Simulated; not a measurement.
# Si on the Au(111) surface

Si atoms on one face of an Au(111) slab of four planes, one for every four atoms of the outermost plane. The atoms were relaxed with r²SCAN. Deeper planes are drawn paler.

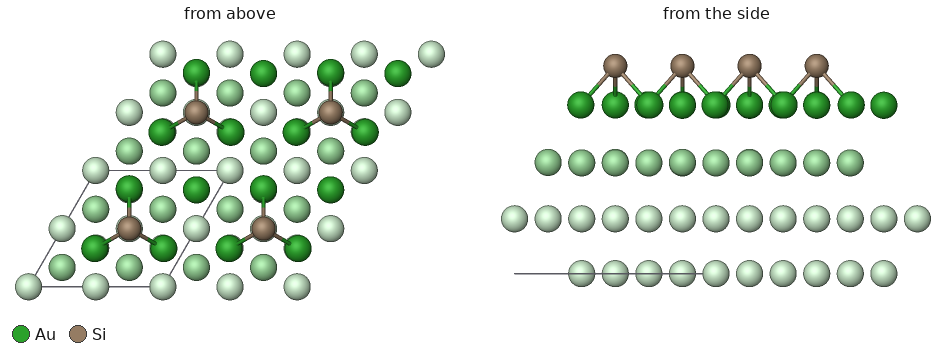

Each Si sits in a hollow between three atoms, 1.68 Å above the outermost plane of Au, with Si–Au distances of 2.40 Å. No atom of the second plane lies below it, which makes it the fcc hollow. Whether another site would be lower in energy isn't told by this run.

Cost of the run (relaxation of atoms and DOS, r2SCAN, SiAu16, 17 atoms, k-mesh 6×6×1, cutoff 500 eV): 6 min of wall time on 4 threads of Arm Neoverse V1, shared host.
